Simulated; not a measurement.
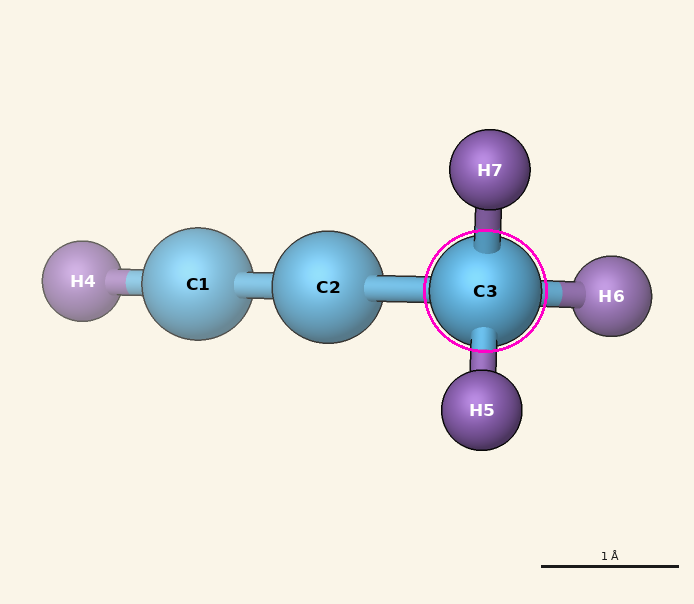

The picture comes from a calculation with the program.

Orthographic view. Distant atoms are faded towards the background colour. State: charge +1, doublet. Geometry: the geometry of the neutral molecule.

Q: Name the neighbours of the circled atom.

A: The circled atom is C3; it is bonded to C2, H5, H6, H7.

Q: Of C1 and C2, which is nearer the viewer?

A: C2; the bond to C1 points away from the viewer, so it looks shorter than its 1.20 Å.

Q: Which atom is farthest from the viewer?

A: H4, 1.7 Å behind the mean position.

Q: What is the shortest path along bonds from the circled atom to H4?

A: C3–C2–C1–H4, 3 bonds; through space the two are 3.71 Å apart.

A run of the PBE-D4/def2-TZVPP calculation behind this (7 atoms in its input) needed 16 s of wall time on 4 threads of Arm Neoverse V1. The host was shared with other jobs. The program was a development build.
